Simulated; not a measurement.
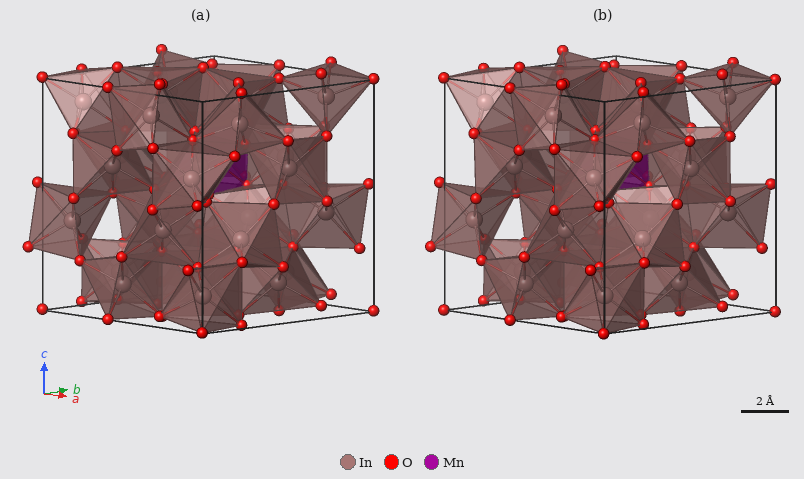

The structure of a defect cell of composition In₃₁O₄₈Mn (cell charge −1) before (left) and after (right) a relaxation, at one scale.

A polyhedral model of the cell of the calculation (origin shifted), seen from a free direction.

The calculation used an electronic-structure code, DFT, PBEsol, PAW, plane waves. (plane-wave cutoff 420 eV; k-point mesh 1 × 1 × 1; mesh shifted by (0.25, 0.25, 0.25); collinear spin; atoms relaxed in a fixed cell; force threshold 0.03 eV/Å; at most 80 steps)

What changed between the two?

The largest moves, 0.24 Å, are those of O atoms. Largest moves by element: O 0.24 Å, Mn 0.09 Å, In 0.06 Å. The cell stays as it was. Among the contacts that change: Mn–O 2.148 → 1.914 Å, Mn–O 2.275 → 2.066 Å, Mn–O 2.101 → 1.916 Å, Mn–O 2.226 → 2.064 Å. Bond angles that change, for instance: In–O–Mn 97.7° → 105.1°, In–O–Mn 99.7° → 106.8°, O–In–O 78.7° → 71.7°. Over 7 geometry steps the energy falls by 0.935 eV per cell of the calculation. Largest force component: 1.2 eV/Å at the start, 0.016 eV/Å at the end.

Limits of the set-up: the cell is charged, on a uniform background, and energies carry no finite-size correction.

Run time: the PBEsol relaxation behind this (80 atoms in its input) took 17 s of wall time on one NVIDIA GB200 GPU, with 8 threads of Arm Neoverse V2. The command was `dft run in.yaml --threads 8 --pin off --max-ram 118750MiB --runs-dir r --events-out ev --progress --plain --backend cuda --devices 0, --max-vram 170GiB`. The host was shared, and the program was a development build.
